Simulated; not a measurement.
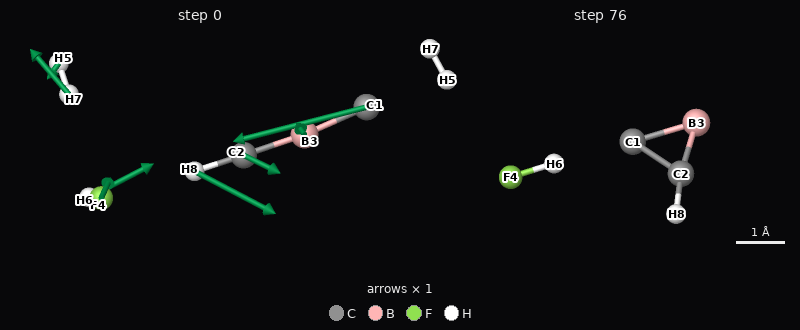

The structure of C2H4BF before (left) and after (right) a relaxation, at one scale. The green arrows give the displacements, at their true length.

The picture is a ball-and-stick view, seen face on.



The calculation used RKS PBE0-D4/def2-TZVP.

Input
```yaml
crystal:
  periodic: [false, false, false]
  atoms:
    - {symbol: C, position_ang: [1.585729, -3.695953, -0.611416]}
    - {symbol: C, position_ang: [-0.001923, -1.467630, 0.038223]}
    - {symbol: B, position_ang: [0.717364, -2.592771, -0.238486]}
    - {symbol: F, position_ang: [-1.566834, 1.217926, 0.518662]}
    - {symbol: H, position_ang: [1.027156, 2.838435, 0.059314]}
    - {symbol: H, position_ang: [-1.588315, 1.622822, -0.325925]}
    - {symbol: H, position_ang: [0.426705, 2.431188, 0.314323]}
    - {symbol: H, position_ang: [-0.570287, -0.553943, 0.245201]}
basis:
  gaussian: {orbitals: def2-TZVP}
hamiltonian: {xc: pbe0, dispersion: d4}
relax: {f_tol: 0.005, max_steps: 200}
```

Command:
```bash
dft run in.yaml --threads 2 --pin off --events-out ev --progress --plain --max-ram 4352MiB
```

Describe what moved and what it gained.

C1 moves most after the best rigid fit: 2.93 Å. By element the largest moves are C 2.93 Å, H 2.16 Å, F 0.84 Å, B 0.45 Å. Near-neighbour distances that change, for instance: C1–C2 2.812 → 1.487 Å, C1–B3 1.453 → 1.406 Å, F4–H6 0.937 → 0.963 Å, H5–H7 0.769 → 0.748 Å. New bonds form: C1–C2 (2.81 → 1.49 Å). Among the angles between lasting bonds that change: C1–B3–C2 173.7° → 64.9°, B3–C2–H8 178.9° → 171.5°. The energy falls by 196.1 kJ/mol in 62 accepted moves (76 points after the start). The largest force component goes from 0.78 to 0.0012 eV/Å. The line search rejected the trial steps at points 6, 8, 20, 23, 28, 41, 47, 56 and more of the run, counted from 0. The forces were under the threshold at step 60 (counted from 0), but the run went on from there. The run took 2.2 min on 2 threads of Arm Neoverse V2, with other jobs on the host.
